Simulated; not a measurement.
**Run report: Li16H, molecular dynamics (part 1 of 2)**

System: Li16H (defect cell, 17 atoms in the cell).
Method: DFT LDA, scalar-relativistic, plane waves, PAW, no spin polarisation.

It belongs to a series of runs on one base structure; here: dynamics from the start. Figures and captions count atoms from 1; the log counts them from 0 in places.

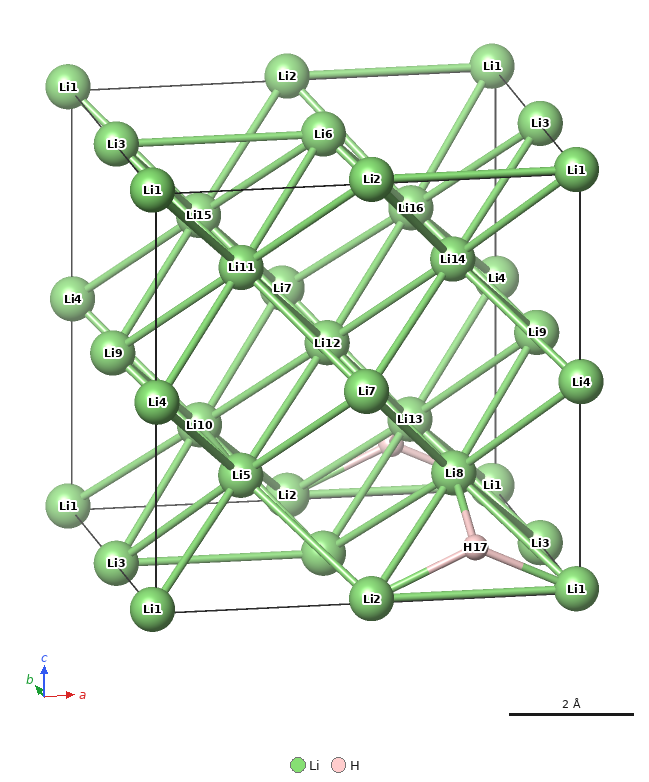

*The starting structure (ball-and-stick view of the cell of the calculation, seen slightly off an axis; atoms are numbered from 1 in the order of the input).*

## The input
```yaml
accuracy: low
crystal:
  lattice:
    - [6.98, 0.0, 0.0]
    - [0.0, 6.98, 0.0]
    - [0.0, 0.0, 6.98]
  atoms:
    - { symbol: Li, position: [-0.00837344, 8.5e-06, 0.01011889] }
    - { symbol: Li, position: [0.50839314, 8.0e-06, 0.01028578] }
    - { symbol: Li, position: [0.00593058, 0.50002267, -0.00389681] }
    - { symbol: Li, position: [0.0023408, 3.86e-06, 0.50375063] }
    - { symbol: Li, position: [0.25070143, 0.25567447, 0.25419052] }
    - { symbol: Li, position: [0.49434133, 0.50002316, -0.00396855] }
    - { symbol: Li, position: [0.4966648, 2.78e-06, 0.5051859] }
    - { symbol: Li, position: [0.75019428, 0.24014531, 0.23912074] }
    - { symbol: Li, position: [-0.00247322, 0.50000212, 0.49810723] }
    - { symbol: Li, position: [0.25070183, 0.74433466, 0.25419212] }
    - { symbol: Li, position: [0.25011592, 0.24769294, 0.75188879] }
    - { symbol: Li, position: [0.5033147, 0.50000094, 0.49778234] }
    - { symbol: Li, position: [0.75019363, 0.75985117, 0.23911813] }
    - { symbol: Li, position: [0.75012197, 0.25199491, 0.74633125] }
    - { symbol: Li, position: [0.25011475, 0.75233416, 0.75190034] }
    - { symbol: Li, position: [0.75012085, 0.7479687, 0.74628164] }
    - { symbol: H, position: [0.75339043, 0.00012533, 0.12047407] }
basis:
  ecutwfc: 420.0
kpoints:
  mp_grid: { grid: [3, 3, 3] }
hamiltonian:
  xc: lda
scf:
  occupations: { method: fermi_dirac, width: 0.15 }
  lower_state_search: "off"
md:
  timestep: 0.5
  n_steps: 70
  ensemble: nvt_langevin
  temperature: 1500.0
  initial_velocities: maxwell_boltzmann
  seed: 719780
  friction: 0.05
```

Launched with:
```bash
dft run input.yaml --threads 1 --pin off --max-ram 3072MiB --backend cpu --events-out ev --progress --plain --runs-dir out
```

## What the program printed
```
Warning: md: disabling space-group detection — thermal motion breaks the input geometry's symmetry, so no spatial operation reduces the k-mesh or symmetrises the density; time reversal is kept, so that k and −k are solved as one point where they differ and the mesh holds both, and exact exchange and, on two spinor components, a DFT+U term hold to it where the run has them: on two components no moment then forms, and a state that bears one, which a typed moment (crystal.atoms[].spin; refused beside efield: under a hybrid functional) reaches, can lie lower, under hf by electronvolts; crystal.symmetry.detect: false (a key that needs symmetry detection or time reversal refuses this as the deck is read) with time_reversal: false beside it drops time reversal too
band count auto-derived: 43 (N_el = 49.0; filled up to band 25; 42 by the electrons, moments and atoms)
Engine: dft, aarch64-unknown-linux-gnu
Pseudopotentials: kind: paw
Pseudopotential: Li, paw, valence charge 3, recommended cutoff 420 eV (normal), Li.paw
Pseudopotential: H, paw, valence charge 1, recommended cutoff 420 eV (normal), H.paw
Functional definition: SPW92
  exchange = slater_x
  correlation = pw_c
Crystal: 17 atoms, lattice volume = 340.068 Å³
Basis set: ecut = 420 eV, 6667 PW (Γ)
Bands: 43, of which v1, the nominal top of the filled ones, is band 25 counted from 1 (24 counted from 0)
Symmetry: 1 space group operations
k-points: 14 of 27 (time reversal used)
Non-local potential: Li, projectors of the file, l = 0: 3, l = 1: 2, l = 2: 1
Non-local potential: H, projectors of the file, l = 0: 2, l = 1: 1
PAW form: soft (Blöchl's): semilocal exchange-correlation on the pseudo side does not see the compensation charge
PAW one-centre angular grid: Li, 110 points (default); XC on 64 Gauss nodes
PAW one-centre angular grid: H, 110 points (default); XC on 64 Gauss nodes
Initial density: superposition of atomic densities (neutral atoms: chi_scale 0, normalization atom), corrected by the library's trained network
Initial wavefunctions: pseudopotential atomic-orbital guess
Functional: x = slater, c = lda
SCF iter   1: F=—  HF=-3242.598937 eV  |F-HF|=—  |Δ(HF+E_count)|=         —  Δρ=5.28e-3  dr2=9.79e-2  ethr=1.77e-3  ⟨swp⟩=12.4  Hψ=3951  notcnv=0  defer=11
preconditioner: auto → Kerker (q_TF=auto, 1.975 Å⁻¹)  [metal: Δε(μ)=0.209 eV  Ē_g=4.529 eV  σ=0.150 eV  W_gap=0.31  n_scr=32 (ndim 8)  ℏωp=8.3 eV  f_vac=0.000  D(μ)=7.86/eV (n_scr^D=56)]
SCF iter   2: F=—  HF=-3242.528935 eV  |F-HF|=—  |Δ(HF+E_count)|=   7.00e-2  Δρ=2.40e-3  dr2=2.97e-2  ethr=2.00e-4  ⟨swp⟩=3.2  Hψ=972  notcnv=0
SCF iter   3: F=—  HF=-3242.513046 eV  |F-HF|=—  |Δ(HF+E_count)|=   1.59e-2  Δρ=2.90e-4  dr2=1.69e-3  ethr=6.06e-5  ⟨swp⟩=2.4  Hψ=902  notcnv=0
SCF iter   4: F=—  HF=-3242.512780 eV  |F-HF|=—  |Δ(HF+E_count)|=   2.66e-4  Δρ=5.68e-5  dr2=2.05e-5  ethr=3.45e-6  ⟨swp⟩=1.9  Hψ=638  notcnv=0
SCF iter   5: F=—  HF=-3242.512779 eV  |F-HF|=—  |Δ(HF+E_count)|=   1.55e-6  Δρ=2.17e-5  dr2=3.49e-6  ethr=4.19e-8  ⟨swp⟩=2.0  Hψ=741  notcnv=0
SCF iter   6: F=—  HF=-3242.512769 eV  |F-HF|=—  |Δ(HF+E_count)|=   9.58e-6  Δρ=2.19e-6  dr2=2.27e-8  ethr=7.13e-9  ⟨swp⟩=1.1  Hψ=604  notcnv=0
SCF iter   7: F=-3242.512769 eV  HF=-3242.512769 eV  |F-HF|=3.27e-10  |Δ(HF+E_count)|=   5.37e-9  Δρ=4.31e-7  dr2=1.23e-9  ethr=3.47e-11  ⟨swp⟩=3.9  Hψ=1413  notcnv=0
SCF 1 converged in 7 iterations: F = -3242.512769 eV  dr2 = 1.23e-9
  greatest PAW one-centre occupation: 1.000 electrons in one spin orbital (limit 2), on the Li atom at site 0 (counted from 0), in its partial waves of l = 0
md step     0: t =     0.00 fs  T =  1411.8 K  F+E_penalty+E_count = -3242.51276927 eV  E_kin = 3.102240 eV  (7 SCF iters)
Initial density: handed on by an earlier stage of this run
Initial wavefunctions: those handed on with the density
iter 1 solved again at ethr=6.41e-6 eV; its pass at ethr=3.10e-3 eV (dr2=3.14e-3 eV) is discarded
SCF iter   1: F=—  HF=-3242.512350 eV  |F-HF|=—  |Δ(HF+E_count)|=         —  Δρ=6.23e-4  dr2=3.16e-3  ethr=6.41e-6  ⟨swp⟩=1.1  Hψ=2806  notcnv=0
preconditioner: auto → Kerker (q_TF=auto, 1.975 Å⁻¹)  [metal: Δε(μ)=0.215 eV  Ē_g=4.550 eV  σ=0.150 eV  W_gap=0.32  n_scr=32 (ndim 8)  ℏωp=8.3 eV  f_vac=0.000  D(μ)=8.03/eV (n_scr^D=56)]
SCF iter   2: F=—  HF=-3242.511914 eV  |F-HF|=—  |Δ(HF+E_count)|=   4.36e-4  Δρ=3.71e-4  dr2=1.28e-3  ethr=6.41e-6  ⟨swp⟩=1.0  Hψ=602  notcnv=0
SCF iter   3: F=—  HF=-3242.511612 eV  |F-HF|=—  |Δ(HF+E_count)|=   3.02e-4  Δρ=4.64e-5  dr2=1.00e-5  ethr=2.61e-6  ⟨swp⟩=2.0  Hψ=623  notcnv=0
SCF iter   4: F=—  HF=-3242.511596 eV  |F-HF|=—  |Δ(HF+E_count)|=   1.53e-5  Δρ=6.01e-6  dr2=3.11e-7  ethr=2.04e-8  ⟨swp⟩=2.0  Hψ=731  notcnv=0
SCF iter   5: F=—  HF=-3242.511596 eV  |F-HF|=—  |Δ(HF+E_count)|=   4.63e-8  Δρ=1.74e-6  dr2=2.03e-8  ethr=3.47e-11  ⟨swp⟩=4.0  Hψ=1498  notcnv=0
SCF iter   6: F=-3242.511596 eV  HF=-3242.511596 eV  |F-HF|=3.12e-10  |Δ(HF+E_count)|=   4.03e-9  Δρ=2.74e-7  dr2=6.82e-10  ethr=3.47e-11  ⟨swp⟩=3.0  Hψ=1332  notcnv=0
SCF 2 converged in 6 iterations: F = -3242.511596 eV  dr2 = 6.82e-10
  greatest PAW one-centre occupation: 1.000 electrons in one spin orbital (limit 2), on the Li atom at site 7 (counted from 0), in its partial waves of l = 0
md step     1: t =     0.50 fs  T =  1523.9 K  F+E_penalty+E_count = -3242.51159628 eV  E_kin = 3.348717 eV  (6 SCF iters)
[... from here on the SCF iterations and repeated set-up lines of each step are left out, up to the last step ...]
SCF 3 converged in 6 iterations: F = -3242.505241 eV  dr2 = 7.47e-10
md step     2: t =     1.00 fs  T =  1702.0 K  F+E_penalty+E_count = -3242.50524054 eV  E_kin = 3.740050 eV  (6 SCF iters)
md step     3: t =     1.50 fs  T =  1639.6 K  F+E_penalty+E_count = -3242.49444529 eV  E_kin = 3.602794 eV  (5 SCF iters)
md step     4: t =     2.00 fs  T =  1583.4 K  F+E_penalty+E_count = -3242.48025231 eV  E_kin = 3.479479 eV  (5 SCF iters)
md step     5: t =     2.50 fs  T =  1617.2 K  F+E_penalty+E_count = -3242.46307343 eV  E_kin = 3.553712 eV  (5 SCF iters)
md step     6: t =     3.00 fs  T =  1565.2 K  F+E_penalty+E_count = -3242.44295284 eV  E_kin = 3.439422 eV  (5 SCF iters)
md step     7: t =     3.50 fs  T =  1550.3 K  F+E_penalty+E_count = -3242.41969291 eV  E_kin = 3.406745 eV  (4 SCF iters)
md step     8: t =     4.00 fs  T =  1629.9 K  F+E_penalty+E_count = -3242.39356067 eV  E_kin = 3.581610 eV  (4 SCF iters)
md step     9: t =     4.50 fs  T =  1506.6 K  F+E_penalty+E_count = -3242.36605309 eV  E_kin = 3.310658 eV  (4 SCF iters)
md step    10: t =     5.00 fs  T =  1425.5 K  F+E_penalty+E_count = -3242.33955556 eV  E_kin = 3.132398 eV  (5 SCF iters)
md step    11: t =     5.50 fs  T =  1365.7 K  F+E_penalty+E_count = -3242.31254185 eV  E_kin = 3.001110 eV  (5 SCF iters)
md step    12: t =     6.00 fs  T =  1319.2 K  F+E_penalty+E_count = -3242.28477622 eV  E_kin = 2.898770 eV  (5 SCF iters)
md step    13: t =     6.50 fs  T =  1541.3 K  F+E_penalty+E_count = -3242.25604598 eV  E_kin = 3.386988 eV  (5 SCF iters)
md step    14: t =     7.00 fs  T =  1473.4 K  F+E_penalty+E_count = -3242.22561450 eV  E_kin = 3.237661 eV  (5 SCF iters)
md step    15: t =     7.50 fs  T =  1382.5 K  F+E_penalty+E_count = -3242.19382119 eV  E_kin = 3.038018 eV  (4 SCF iters)
md step    16: t =     8.00 fs  T =  1413.9 K  F+E_penalty+E_count = -3242.15870500 eV  E_kin = 3.106972 eV  (5 SCF iters)
md step    17: t =     8.50 fs  T =  1451.1 K  F+E_penalty+E_count = -3242.12009536 eV  E_kin = 3.188718 eV  (5 SCF iters)
md step    18: t =     9.00 fs  T =  1335.9 K  F+E_penalty+E_count = -3242.08016938 eV  E_kin = 2.935558 eV  (4 SCF iters)
md step    19: t =     9.50 fs  T =  1272.4 K  F+E_penalty+E_count = -3242.04371102 eV  E_kin = 2.796064 eV  (5 SCF iters)
md step    20: t =    10.00 fs  T =  1350.4 K  F+E_penalty+E_count = -3242.01027133 eV  E_kin = 2.967492 eV  (5 SCF iters)
md step    21: t =    10.50 fs  T =  1210.2 K  F+E_penalty+E_count = -3241.97582568 eV  E_kin = 2.659392 eV  (5 SCF iters)
md step    22: t =    11.00 fs  T =  1184.2 K  F+E_penalty+E_count = -3241.94076433 eV  E_kin = 2.602095 eV  (5 SCF iters)
md step    23: t =    11.50 fs  T =  1012.7 K  F+E_penalty+E_count = -3241.90808799 eV  E_kin = 2.225360 eV  (5 SCF iters)
md step    24: t =    12.00 fs  T =  1019.7 K  F+E_penalty+E_count = -3241.87737599 eV  E_kin = 2.240701 eV  (4 SCF iters)
md step    25: t =    12.50 fs  T =   965.2 K  F+E_penalty+E_count = -3241.84923435 eV  E_kin = 2.120963 eV  (5 SCF iters)
md step    26: t =    13.00 fs  T =   986.1 K  F+E_penalty+E_count = -3241.82391467 eV  E_kin = 2.166865 eV  (4 SCF iters)
md step    27: t =    13.50 fs  T =   964.3 K  F+E_penalty+E_count = -3241.79960346 eV  E_kin = 2.119075 eV  (5 SCF iters)
md step    28: t =    14.00 fs  T =   979.6 K  F+E_penalty+E_count = -3241.77459084 eV  E_kin = 2.152615 eV  (4 SCF iters)
md step    29: t =    14.50 fs  T =  1038.8 K  F+E_penalty+E_count = -3241.74631577 eV  E_kin = 2.282778 eV  (5 SCF iters)
md step    30: t =    15.00 fs  T =  1072.4 K  F+E_penalty+E_count = -3241.71594196 eV  E_kin = 2.356409 eV  (5 SCF iters)
md step    31: t =    15.50 fs  T =  1072.5 K  F+E_penalty+E_count = -3241.68194293 eV  E_kin = 2.356676 eV  (5 SCF iters)
md step    32: t =    16.00 fs  T =   980.9 K  F+E_penalty+E_count = -3241.64597434 eV  E_kin = 2.155422 eV  (4 SCF iters)
md step    33: t =    16.50 fs  T =  1022.2 K  F+E_penalty+E_count = -3241.61073045 eV  E_kin = 2.246114 eV  (4 SCF iters)
md step    34: t =    17.00 fs  T =   995.3 K  F+E_penalty+E_count = -3241.57604678 eV  E_kin = 2.187017 eV  (5 SCF iters)
md step    35: t =    17.50 fs  T =  1014.4 K  F+E_penalty+E_count = -3241.54240631 eV  E_kin = 2.228992 eV  (4 SCF iters)
md step    36: t =    18.00 fs  T =  1093.8 K  F+E_penalty+E_count = -3241.50733337 eV  E_kin = 2.403609 eV  (5 SCF iters)
md step    37: t =    18.50 fs  T =  1028.8 K  F+E_penalty+E_count = -3241.47185086 eV  E_kin = 2.260787 eV  (5 SCF iters)
md step    38: t =    19.00 fs  T =  1047.0 K  F+E_penalty+E_count = -3241.43565067 eV  E_kin = 2.300764 eV  (5 SCF iters)
md step    39: t =    19.50 fs  T =   979.3 K  F+E_penalty+E_count = -3241.39778575 eV  E_kin = 2.151958 eV  (4 SCF iters)
md step    40: t =    20.00 fs  T =   928.3 K  F+E_penalty+E_count = -3241.36008749 eV  E_kin = 2.039905 eV  (6 SCF iters)
md step    41: t =    20.50 fs  T =   954.8 K  F+E_penalty+E_count = -3241.32293046 eV  E_kin = 2.098055 eV  (4 SCF iters)
md step    42: t =    21.00 fs  T =   952.2 K  F+E_penalty+E_count = -3241.28588226 eV  E_kin = 2.092389 eV  (5 SCF iters)
md step    43: t =    21.50 fs  T =   938.3 K  F+E_penalty+E_count = -3241.24732357 eV  E_kin = 2.061756 eV  (4 SCF iters)
md step    44: t =    22.00 fs  T =   907.2 K  F+E_penalty+E_count = -3241.21254040 eV  E_kin = 1.993486 eV  (5 SCF iters)
md step    45: t =    22.50 fs  T =   932.7 K  F+E_penalty+E_count = -3241.18284154 eV  E_kin = 2.049445 eV  (5 SCF iters)
md step    46: t =    23.00 fs  T =  1002.2 K  F+E_penalty+E_count = -3241.15868712 eV  E_kin = 2.202282 eV  (5 SCF iters)
md step    47: t =    23.50 fs  T =   947.0 K  F+E_penalty+E_count = -3241.13573183 eV  E_kin = 2.080968 eV  (4 SCF iters)
md step    48: t =    24.00 fs  T =   892.2 K  F+E_penalty+E_count = -3241.11040767 eV  E_kin = 1.960515 eV  (4 SCF iters)
md step    49: t =    24.50 fs  T =   914.3 K  F+E_penalty+E_count = -3241.08680500 eV  E_kin = 2.009099 eV  (5 SCF iters)
md step    50: t =    25.00 fs  T =   928.1 K  F+E_penalty+E_count = -3241.06744562 eV  E_kin = 2.039532 eV  (5 SCF iters)
md step    51: t =    25.50 fs  T =  1061.7 K  F+E_penalty+E_count = -3241.05269745 eV  E_kin = 2.333054 eV  (5 SCF iters)
md step    52: t =    26.00 fs  T =  1128.5 K  F+E_penalty+E_count = -3241.04452961 eV  E_kin = 2.479897 eV  (5 SCF iters)
md step    53: t =    26.50 fs  T =  1178.7 K  F+E_penalty+E_count = -3241.04405192 eV  E_kin = 2.590161 eV  (5 SCF iters)
md step    54: t =    27.00 fs  T =  1267.9 K  F+E_penalty+E_count = -3241.05134051 eV  E_kin = 2.786084 eV  (5 SCF iters)
md step    55: t =    27.50 fs  T =  1295.9 K  F+E_penalty+E_count = -3241.06971262 eV  E_kin = 2.847740 eV  (5 SCF iters)
md step    56: t =    28.00 fs  T =  1250.6 K  F+E_penalty+E_count = -3241.09301073 eV  E_kin = 2.748024 eV  (5 SCF iters)
md step    57: t =    28.50 fs  T =  1257.1 K  F+E_penalty+E_count = -3241.11549107 eV  E_kin = 2.762277 eV  (5 SCF iters)
md step    58: t =    29.00 fs  T =  1275.0 K  F+E_penalty+E_count = -3241.13386075 eV  E_kin = 2.801664 eV  (5 SCF iters)
md step    59: t =    29.50 fs  T =  1149.9 K  F+E_penalty+E_count = -3241.14225151 eV  E_kin = 2.526779 eV  (5 SCF iters)
md step    60: t =    30.00 fs  T =  1203.6 K  F+E_penalty+E_count = -3241.14174825 eV  E_kin = 2.644797 eV  (6 SCF iters)
md step    61: t =    30.50 fs  T =  1186.1 K  F+E_penalty+E_count = -3241.13567400 eV  E_kin = 2.606369 eV  (5 SCF iters)
md step    62: t =    31.00 fs  T =  1127.9 K  F+E_penalty+E_count = -3241.12502533 eV  E_kin = 2.478387 eV  (4 SCF iters)
md step    63: t =    31.50 fs  T =  1062.1 K  F+E_penalty+E_count = -3241.11475296 eV  E_kin = 2.333776 eV  (5 SCF iters)
md step    64: t =    32.00 fs  T =  1212.2 K  F+E_penalty+E_count = -3241.10588068 eV  E_kin = 2.663703 eV  (5 SCF iters)
md step    65: t =    32.50 fs  T =  1112.5 K  F+E_penalty+E_count = -3241.09347359 eV  E_kin = 2.444678 eV  (4 SCF iters)
md step    66: t =    33.00 fs  T =  1162.8 K  F+E_penalty+E_count = -3241.07530777 eV  E_kin = 2.555226 eV  (5 SCF iters)
md step    67: t =    33.50 fs  T =  1203.0 K  F+E_penalty+E_count = -3241.05367180 eV  E_kin = 2.643544 eV  (4 SCF iters)
md step    68: t =    34.00 fs  T =  1386.8 K  F+E_penalty+E_count = -3241.03519595 eV  E_kin = 3.047274 eV  (5 SCF iters)
SCF 70 converged in 5 iterations: F = -3241.021099 eV  dr2 = 1.44e-9
md step    69: t =    34.50 fs  T =  1545.8 K  F+E_penalty+E_count = -3241.02109922 eV  E_kin = 3.396807 eV  (5 SCF iters)
iter 1 solved again at ethr=8.24e-6 eV; its pass at ethr=3.10e-3 eV (dr2=4.04e-3 eV) is discarded
SCF iter   1: F=—  HF=-3241.007469 eV  |F-HF|=—  |Δ(HF+E_count)|=         —  Δρ=6.39e-4  dr2=3.96e-3  ethr=8.24e-6  ⟨swp⟩=1.1  Hψ=2811  notcnv=0
preconditioner: auto → Kerker (q_TF=auto, 1.975 Å⁻¹)  [metal: Δε(μ)=0.028 eV  Ē_g=4.440 eV  σ=0.150 eV  W_gap=0.05  n_scr=32 (ndim 8)  ℏωp=8.3 eV  f_vac=0.000  D(μ)=7.11/eV (n_scr^D=32)]
SCF iter   2: F=—  HF=-3241.006945 eV  |F-HF|=—  |Δ(HF+E_count)|=   5.24e-4  Δρ=3.81e-4  dr2=1.54e-3  ethr=8.09e-6  ⟨swp⟩=1.0  Hψ=602  notcnv=0
SCF iter   3: F=—  HF=-3241.006600 eV  |F-HF|=—  |Δ(HF+E_count)|=   3.45e-4  Δρ=4.81e-5  dr2=1.70e-5  ethr=3.15e-6  ⟨swp⟩=2.0  Hψ=630  notcnv=0
SCF iter   4: F=—  HF=-3241.006598 eV  |F-HF|=—  |Δ(HF+E_count)|=   2.23e-6  Δρ=7.62e-6  dr2=5.98e-7  ethr=3.48e-8  ⟨swp⟩=2.0  Hψ=672  notcnv=0
SCF iter   5: F=—  HF=-3241.006587 eV  |F-HF|=—  |Δ(HF+E_count)|=   1.10e-5  Δρ=2.44e-6  dr2=5.88e-8  ethr=1.22e-9  ⟨swp⟩=2.0  Hψ=676  notcnv=0
SCF iter   6: F=-3241.006587 eV  HF=-3241.006587 eV  |F-HF|=5.67e-10  |Δ(HF+E_count)|=   8.25e-9  Δρ=4.45e-7  dr2=1.77e-9  ethr=3.47e-11  ⟨swp⟩=3.0  Hψ=1388  notcnv=0
SCF 71 converged in 6 iterations: F = -3241.006587 eV  dr2 = 1.77e-9
md step    70: t =    35.00 fs  T =  1362.4 K  F+E_penalty+E_count = -3241.00658672 eV  E_kin = 2.993812 eV  (6 SCF iters)
```

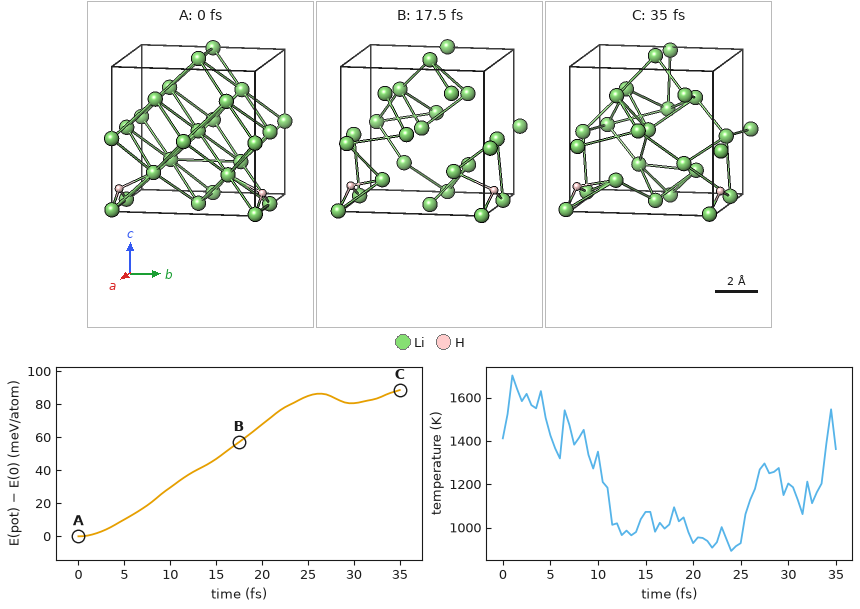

*Frames of the molecular dynamics (ball-and-stick, simulation cell, seen slightly off an axis) above the curves, on which the letters mark them.*

The trajectory kept here has 71 frames over 35 fs. The temperature starts at 1412 K, ranges from 892 to 1702 K and averages 1108 K over the second half. The potential energy ends 88.6 meV/atom above its first value. With the common drift removed, the root-mean-square displacement is 0.45 Å, and Li4 has moved furthest (0.76 Å).

```
SCF converged after 6 iterations
Free energy (F): -3241.006587 eV
Harris-Foulkes:  -3241.006587 eV  (|F-HF|=5.67e-10)
Internal energy: -3240.481227 eV  (E = F + TS)
E sigma→0 (E₀):  -3240.743907 eV
Entropy (-TS):   -0.525360 eV (-30.904 meV/atom)
Fermi energy:    0.769393 eV
--- Per-component energies (eV) ---
  E_band       = -1452.181626
  E_kinetic    = 352.461152
  E_local      = -2204.153525  (includes V_loc(G=0)·N_el)
  E_nonlocal   = -527.942388
  E_hartree    = 662.869509
  E_xc         = -166.061583
  E_vxc        = -216.416197  (∫ρ·V_xc dr)
  E_paw        = -295.938663  (= ΣΔE_a)
  E_vpaw       = -181.868740  (= ΣTr[D̂ρ^β])
  E_aug_tail   = -0.000908  (compensation charges beyond the density's cutoff)
  E_ewald      = -1061.714821
  E_smearing   = -0.525360  (= −TS)
  E_closure    = 0.000000  (closes the sum)
  Σ components = -3241.006587   (vs F -3241.006587, Δ=0.00e0)
```

Cost: a run of the LDA dynamics calculation behind this (17 atoms in its input) needed 9.4 min (wall time) on one thread of Arm Neoverse V1. The host was shared, so the time is rough. The program was a development build.
